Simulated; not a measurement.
**C2H4 on Mg(0001), hcp start, 2x2 cell: work function, bands and core levels**

What would XPS and UPS show for C2H4 on Mg(0001), hcp start, 2x2 cell?

Method: DFT, PBE, plane-wave PAW, default files, scalar-relativistic.

### 1. The structure

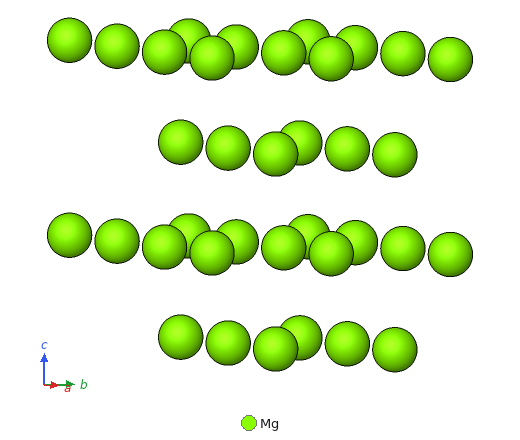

The starting structure, seen from the side, with the c axis up (magnesium green). 3×2×1 cells are drawn. Some periodic images of atoms are drawn too.

The cell holds 4 atoms: 4 Mg. Cell: a = 3.190 Å, b = 3.190 Å, c = 22.785 Å, α = 90.0°, β = 90.0°, γ = 60.0°. It derives from Mg. Vacuum lies along c.

### 2. The clean face

The clean face is the reference for what the added atoms change.

input.yaml

```yaml
crystal:
  lattice:
    - [3.19, 0.0, 0.0]
    - [1.595, 2.7626210381, 0.0]
    - [0.0, 0.0, 22.785]
  atoms:
    - { symbol: Mg, position: [0.0, 0.0, 0.670836076] }
    - { symbol: Mg, position: [0.666666667, 0.666666667, 0.556945359] }
    - { symbol: Mg, position: [0.0, 0.0, 0.443054641] }
    - { symbol: Mg, position: [0.666666667, 0.666666667, 0.329163924] }
kpoints:
  mp_grid: { grid: [18, 18, 1] }
scf:
  occupations: { method: fermi_dirac, width: 0.05 }
  n_extra_bands: 12
hamiltonian:
  xc: pbe
  pseudopotentials: { kind: paw }
output:
  forces: true
  write_potential: true
  volumetric_format: []
  dos:
    projected: true
    de: 0.05
    e_range: [-30, 12]
    method: { smearing: { sigma: 0.1, scheme: gaussian } }
efield:
  axis: 3
  dipole_correction: true
relax:
  f_tol: 0.03
  max_steps: 50
  constraints: [{ sites: [2, 3] }]
```

Run with:

```sh
$ dft run input.yaml --threads 8 --pin off --max-ram 20480MiB --backend cpu --events-out ev --progress --plain --runs-dir out
```

Numbers of over 12 decimals in the logs are rounded to 6 here.

What it wrote:

```text
scf.n_extra_bands = 12 over 20 filled bands (N_el = 40.0): the run solves 32 bands
Engine: dft, x86_64-unknown-linux-gnu
Pseudopotentials: kind: paw
Pseudopotential: Mg, paw, valence charge 10, recommended cutoff 420 eV (normal), Mg.paw
Functional definition: PBE
  parameter kappa = 0.804
  parameter beta = 0.066725
  exchange = pbe_x(kappa = kappa, mu = beta*pi^2/3)
  correlation = pbe_c(beta = beta)
Crystal: 4 atoms, lattice volume = 200.799 Å³
Basis set: ecut = 420 eV, 3977 PW (Γ), exchange–correlation on 48×48×320 points (8 copies of the dense FFT grid, shifted against one another)
Bands: 32, of which v1, the nominal top of the filled ones, is band 20 counted from 1 (19 counted from 0)
Symmetry: 6 space group operations
k-points: 37 of 324 (time reversal used)
Non-local potential: Mg, projectors of the file, l = 0: 3, l = 1: 2, l = 2: 1
PAW form: soft (Blöchl's): semilocal exchange-correlation on the pseudo side does not see the compensation charge
PAW one-centre angular grid: Mg, 110 points (default); XC on 64 Gauss nodes
Initial density: superposition of atomic densities (neutral atoms: chi_scale 0, normalization atom), corrected by the library's trained network
Initial wavefunctions: pseudopotential atomic-orbital guess
Functional: x = pbe(κ = 0.804, μ = 0.219515), c = pbe(β = 0.066725)
SCF iter   1: F=—  HF=-7694.609255 eV  |F-HF|=—  |Δ(HF+E_count)|=         —  Δρ=7.13e-4  dr2=4.73e-3  ethr=1.77e-3  p=0.000 e·Å  D=6.90e-14 V/Å  ΔV_dip=-0.00 eV  dr2_dipole=4.46e-8  V_vac-E_F(+/−)=3.83/3.83 eV  ⟨swp⟩=6.4  Hψ=6165  notcnv=0  defer=62
efield: sawtooth ramp at fractional position 0.9500 (placed from the atoms, in the widest stretch of the axis that holds none; the zero of the levels goes with the place), width 0.1000; the density the first Hamiltonian is built on has a dipole p = 0.000 e·Å; the dipole correction subtracts the counter field D = 6.90e-14 V/Å, which shifts the + side's vacuum level by -0.00 eV against the − side's; the planar-averaged density in the ramp window peaks in size at 5.0e-5 e/Å³
preconditioner: auto → LDOS  [metal: Δε(μ)=0.086 eV  Ē_g=7.186 eV  σ=0.050 eV  W_gap=0.35  n_scr=14 (ndim 8)  ℏωp=7.4 eV  f_vac=0.481  D(μ)=1.95/eV (n_scr^D=8)  β→1.0]
SCF iter   2: F=—  HF=-7694.609484 eV  |F-HF|=—  |Δ(HF+E_count)|=   2.28e-4  Δρ=2.75e-4  dr2=3.71e-4  ethr=1.18e-5  p=-0.000 e·Å  D=-3.93e-6 V/Å  ΔV_dip=0.00 eV  dr2_dipole=2.85e-8  V_vac-E_F(+/−)=3.79/3.79 eV  ⟨swp⟩=2.0  Hψ=1850  notcnv=0  defer=164
SCF iter   3: F=—  HF=-7694.609467 eV  |F-HF|=—  |Δ(HF+E_count)|=   1.61e-5  Δρ=1.05e-4  dr2=5.28e-5  ethr=9.26e-7  p=0.000 e·Å  D=2.18e-7 V/Å  ΔV_dip=-0.00 eV  dr2_dipole=3.44e-9  V_vac-E_F(+/−)=3.77/3.77 eV  ⟨swp⟩=3.0  Hψ=1891  notcnv=0  defer=164
iter 4 did not close the SCF: its close was put off for the readings that it lacked (scf_convergence_deferred on its scf_iter line)
SCF iter   4: F=-7694.609465 eV  HF=-7694.609464 eV  |F-HF|=4.17e-7  |Δ(HF+E_count)|=   3.18e-6  Δρ=1.62e-5  dr2=1.03e-6  ethr=1.32e-7  p=0.000 e·Å  D=8.18e-7 V/Å  ΔV_dip=-0.00 eV  dr2_dipole=2.40e-10  V_vac-E_F(+/−)=3.76/3.76 eV  ⟨swp⟩=3.0  Hψ=1864  notcnv=0  defer=164
iter 5 did not close the SCF: its close was put off for the readings that it lacked (scf_convergence_deferred on its scf_iter line)
SCF iter   5: F=-7694.609465 eV  HF=-7694.609465 eV  |F-HF|=2.46e-8  |Δ(HF+E_count)|=   7.02e-7  Δρ=4.33e-6  dr2=6.75e-8  ethr=2.57e-9  p=0.000 e·Å  D=1.79e-7 V/Å  ΔV_dip=-0.00 eV  dr2_dipole=3.47e-12  V_vac-E_F(+/−)=3.76/3.76 eV  ⟨swp⟩=2.1  Hψ=1616  notcnv=0  defer=164
SCF iter   6: F=-7694.609465 eV  HF=-7694.609465 eV  |F-HF|=2.17e-9  |Δ(HF+E_count)|=  2.56e-10  Δρ=1.92e-6  dr2=4.50e-9  ethr=1.69e-10  p=-0.000 e·Å  D=-4.77e-9 V/Å  ΔV_dip=0.00 eV  dr2_dipole=1.78e-12  V_vac-E_F(+/−)=3.76/3.76 eV  ⟨swp⟩=11.4  Hψ=7279  notcnv=0
SCF 1 converged in 6 iterations: F = -7694.609465 eV  dr2 = 4.50e-9
  greatest PAW one-centre occupation: 1.000 electrons in one spin orbital (limit 2), on the Mg atom at site 1 (counted from 0), in its partial waves of l = 0
relax step   1: F+E_penalty+E_count = -7694.60946500 eV  Δ(F+E_penalty+E_count) = +0.000e0 eV  max|allowed force component| = 4.974e-2 eV/Å  Δτ_max = 0.0000 Å  (6 SCF iters, dr2 threshold 2.25e-5 eV, accepted)
Initial density: handed on by an earlier stage of this run
Initial wavefunctions: those handed on with the density
iter 1 solved again at ethr=6.86e-6 eV; its pass at ethr=3.10e-3 eV (dr2=2.74e-3 eV) is discarded
SCF iter   1: F=—  HF=-7694.610401 eV  |F-HF|=—  |Δ(HF+E_count)|=         —  Δρ=2.56e-4  dr2=9.58e-4  ethr=6.86e-6  p=0.000 e·Å  D=2.41e-7 V/Å  ΔV_dip=-0.00 eV  dr2_dipole=1.75e-5  V_vac-E_F(+/−)=3.76/3.76 eV  ⟨swp⟩=2.4  Hψ=3967  notcnv=0  defer=173
efield: sawtooth ramp at fractional position 0.9500 (handed on by an earlier solve), width 0.1000; the density the first Hamiltonian is built on has a dipole p = 0.000 e·Å; the dipole correction subtracts the counter field D = 2.41e-7 V/Å, which shifts the + side's vacuum level by -0.00 eV against the − side's; the planar-averaged density in the ramp window peaks in size at 6.9e-6 e/Å³
preconditioner: auto → LDOS  [metal: Δε(μ)=0.022 eV  Ē_g=7.142 eV  σ=0.050 eV  W_gap=0.11  n_scr=14 (ndim 8)  ℏωp=7.4 eV  f_vac=0.478  D(μ)=2.05/eV (n_scr^D=8)  β→1.0]
SCF iter   2: F=—  HF=-7694.610331 eV  |F-HF|=—  |Δ(HF+E_count)|=   7.02e-5  Δρ=9.33e-5  dr2=1.14e-4  ethr=2.39e-6  p=-0.000 e·Å  D=-1.39e-4 V/Å  ΔV_dip=0.00 eV  dr2_dipole=2.04e-5  V_vac-E_F(+/−)=3.76/3.76 eV  ⟨swp⟩=1.8  Hψ=1146  notcnv=0  defer=173
SCF iter   3: F=—  HF=-7694.610330 eV  |F-HF|=—  |Δ(HF+E_count)|=   7.92e-7  Δρ=2.59e-5  dr2=5.73e-6  ethr=2.86e-7  p=0.000 e·Å  D=5.43e-5 V/Å  ΔV_dip=-0.00 eV  dr2_dipole=2.23e-8  V_vac-E_F(+/−)=3.76/3.76 eV  ⟨swp⟩=2.0  Hψ=1203  notcnv=0  defer=173
SCF iter   4: F=—  HF=-7694.610326 eV  |F-HF|=—  |Δ(HF+E_count)|=   4.62e-6  Δρ=5.63e-6  dr2=2.49e-7  ethr=1.43e-8  p=0.000 e·Å  D=1.01e-4 V/Å  ΔV_dip=-0.00 eV  dr2_dipole=2.32e-9  V_vac-E_F(+/−)=3.76/3.76 eV  ⟨swp⟩=2.0  Hψ=1154  notcnv=0  defer=173
SCF iter   5: F=-7694.610326 eV  HF=-7694.610326 eV  |F-HF|=3.85e-9  |Δ(HF+E_count)|=   4.16e-8  Δρ=1.44e-6  dr2=7.46e-9  ethr=2.50e-10  p=0.000 e·Å  D=1.30e-4 V/Å  ΔV_dip=-0.00 eV  dr2_dipole=9.58e-10  V_vac-E_F(+/−)=3.76/3.76 eV  ⟨swp⟩=13.9  Hψ=7284  notcnv=0
SCF 2 converged in 5 iterations: F = -7694.610326 eV  dr2 = 7.46e-9
  greatest PAW one-centre occupation: 1.000 electrons in one spin orbital (limit 2), on the Mg atom at site 2 (counted from 0), in its partial waves of l = 0
relax step   2: F+E_penalty+E_count = -7694.61032568 eV  Δ(F+E_penalty+E_count) = -8.607e-4 eV  max|allowed force component| = 1.373e-2 eV/Å  Δτ_max = 0.0300 Å  (5 SCF iters, accepted)
NSCF: frozen V_eff on 37 k-points
the band table was solved once a step of the walk had ended and its energy, with any forces and stress, was formed, with the checks that follow a solve (6766 applications of the Hamiltonian). They found nothing against the state; the energy, forces and stress were not computed again (output.eigenvalues in the input reference)
WARN: The output density's exchange-correlation potential varies sharply where the density is thin. Do not read a vacuum level from v_tot or v_xc, or from such a field of the output density. On a cell that repeats whose density bears no net charge and no dipole along the vacuum's axis use v_es (v_loc + v_h of the components); under efield.dipole_correction with no amplitude use v_es + v_field, which holds any externa [...]
SCF converged after 5 iterations
Free energy (F): -7694.610326 eV
Harris-Foulkes:  -7694.610326 eV  (|F-HF|=3.85e-9)
Internal energy: -7694.593863 eV  (E = F + TS)
E sigma→0 (E₀):  -7694.602094 eV
Entropy (-TS):   -0.016463 eV (-4.116 meV/atom)
Fermi energy:    0.592899 eV
Dipole field:    D = 0.000172 V/Å  (p = 0.000190 e·Å, saw-weighted, corrected)
Work function:   Φ+ = 3.7569 eV   Φ− = 3.7608 eV
Levels:          The Fermi level and band energies are counted from a zero that moves with the ramp; work functions are not
--- Per-component energies (eV) ---
  E_band       = -1631.482534
  E_kinetic    = 297.877345
  E_local      = -25631.497654  (includes V_loc(G=0)·N_el)
  E_nonlocal   = 383.031333
  E_hartree    = 11788.987781
  E_xc         = -112.358809
  E_vxc        = -144.879235  (∫ρ·V_xc dr)
  E_paw        = -1170.506755  (= ΣΔE_a)
  E_vpaw       = -113.982694  (= ΣTr[D̂ρ^β])
  E_aug_tail   = -0.000014  (compensation charges beyond the density's cutoff)
  E_efield     = 0.000000  (sawtooth field / dipole correction)
  E_vefield    = -0.000057  (∫n·V_field dr)
  E_ewald      = 6749.872910
  E_smearing   = -0.016463  (= −TS)
  E_closure    = -0.000000  (closes the sum)
  Σ components = -7694.610326   (vs F -7694.610326, Δ=0.00e0)
--- Forces (eV/Å), atoms counted from 1 ---
  atom   1  Mg     0.00000000    -0.00000000     0.01373064
  atom   2  Mg    -0.00000000     0.00000000    -0.01101544
  atom   3  Mg     0.00000000     0.00000000     0.04485264
  atom   4  Mg    -0.00000000     0.00000000    -0.04757124
  max |Σ_I F_I| component: 3.39e-6 eV/Å
--- Band table (eV; the first three rows and the last of 37) ---
  k-point 0: bands = [... 16 lower, -6.0067, -5.2160, -3.9274, -2.1723, -0.4125, 1.7848, 3.3578, 4.3668, ... 8 higher]
  k-point 1: bands = [... 16 lower, -5.9456, -5.1553, -3.8673, -2.1125, -0.3558, 1.8422, 3.4164, 4.4257, ... 8 higher]
  k-point 2: bands = [... 16 lower, -5.7626, -4.9735, -3.6872, -1.9334, -0.1855, 2.0136, 3.5914, 4.6018, ... 8 higher]
  k-point 36: bands = [... 16 lower, 0.2973, 0.3234, 0.3321, 1.0002, 1.0056, 1.0143, 2.1722, 2.8225, ... 8 higher]
--- Relaxed structure (2 steps of the walk, 2 accepted, 0 SCFs on fresh bases) ---
  F+E_penalty+E_count = -7694.61032568 eV   max|allowed force component| = 1.373e-2 eV/Å
  atoms:
    - { symbol: Mg, position: [0, 0, 0.672154] }
    - { symbol: Mg, position: [0.666667, 0.666667, 0.557087] }
    - { symbol: Mg, position: [0.0, 0.0, 0.443054641] }
    - { symbol: Mg, position: [0.666667, 0.666667, 0.329163924] }
```

It took 4.5 s on 8 threads of Intel Xeon at 2.60GHz (Ice Lake), shared host; peak memory 0.77 GiB.

Step by step:

```tsv
step	energy less that of the first step (eV)	largest force component (eV/Å)
1	0.0000	0.0497
2	-0.0009	0.0137
```

The run keeps the 6 symmetry operations that it works with, so distortions that break them were not tested.

The atoms that moved most (Å):

```tsv
atom	dx	dy	dz	length
Mg1	0.000	0.000	0.030	0.030
```

This step gave:

```yaml
free_energy: -7694.6103 eV
energy_at_zero_smearing: -7694.6021 eV
smearing_term_ts: 0.01646 eV
fermi_energy: 0.5929 eV
symmetry_operations: 6
zero_of_energy: Fermi level
share_of_occupied_states_in_no_projected_shell: 0.2668 of the occupied states in the window
dos_at_the_fermi_level: 2.031 states/eV/cell
work_function_upper_face: 3.757 eV
work_function_lower_face: 3.760 eV
```

Maxima picked by a test of local sharpness, so broad peaks and shoulders can be missing; peaks within 0.45 eV of a curve's cut are left out. Valence peaks, by row:

```tsv
photon energy (eV)	binding energy (eV)	height (% of the maximum within 13 eV)	main shell	its share (%)
21.2	3.55	79.18	Mg 3s	97.7
21.2	2.15	100	Mg 3s	93.45
21.2	1.2	92.49	Mg 3s	82.73
100	3.5	77.81	Mg 3s	96.03
100	2.15	100	Mg 3s	89.27
100	1.05	99.7	Mg 3s	68.32
400	3.55	80.06	Mg 3s	98.33
400	2.15	100	Mg 3s	95.18
1487	3.55	81.22	Mg 3s	99.47
1487	2.15	100	Mg 3s	98.46
9252	3.6	81.63	Mg 3s	99.91
9252	2.15	100	Mg 3s	99.72
```

The planar mean, electrostatic potential oscillates, so the rows of the table below give means over windows of 2 Å about each position, cut where the curve ends. Its maxima inside the range that stand out by 2 % of the span (Å: eV): 8.8: 0.937, 11.4: 0.989, 14.0: 1.01. Its minima: 7.5: -11.8, 10.1: -11.8, 12.7: -11.8, 15.4: -11.8.

From the Fermi level. Planar mean, electrostatic potential against z; means over each step:

```tsv
z (Å)	planar mean, electrostatic potential (eV)
0	3.76
2	3.76
4	3.73
6	1.49
8	-4.91
10	-5.51
12	-4.18
14	-2.04
16	-3.85
18	3.56
20	3.76
22	3.76
```

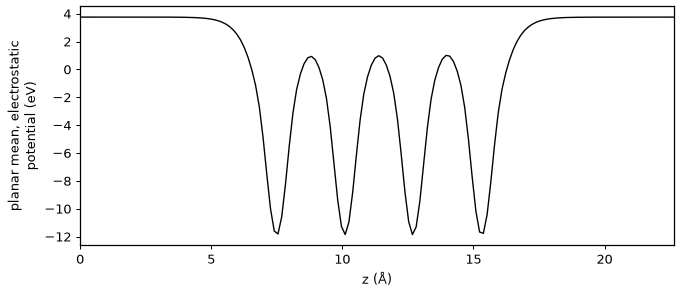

Planar mean, electrostatic potential, plotted against z.

Recipe: projected DOS times atomic cross section and asymmetry factor (unpolarised light, 54.7° from the beam), occupied states only, Fermi edge at 300 K, a Lorentzian width of 0.05 eV growing by 0.08 eV per eV of binding energy, and a resolution of 0.45 eV. Each atom is damped by exp[−depth/(λ cos θ)], θ = 75° from the normal, λ from the universal curve. Curves are cut 10 eV under the photon energy, above any shell that the free atom's threshold puts out of reach, or at the lower edge of the window: 8.3 eV at 21.2 eV, 8.3 eV at 100 eV, 8.3 eV at 400 eV, 8.3 eV at 1486.7 eV and 8.3 eV at 9251.7 eV. Matrix elements of the solid and inelastic losses aren't modelled, nor non-dipole terms, which matter above 3 keV.

Share of each shell in the spectrum's area (%), by photon energy:

```tsv
shell	21.2 eV	100 eV	400 eV	1486.7 eV	9251.7 eV
Mg 3s	89.6	83.2	92.3	97.5	99.5
Mg 3p*	10.4	16.8	7.7	2.5	0.5
```

At the Fermi level the DOS is 2.03 states/eV a cell.

(Continued in part 2 of 4.)

[Logs are printed without paths, hosts, clocks, repeated set-up lines and the standing remarks that a program may print on its own settings, such as how far it seeks lower states.]

[Hosts, paths, dates, database ids (printed as entryN), source tags and the programs' standing remarks are cut or masked in the printed files.]

[Maps of the electrostatic potential energy from the program leave out the sawtooth potential of an applied field or a dipole correction, so their vacuum need not be flat; work functions include it.]
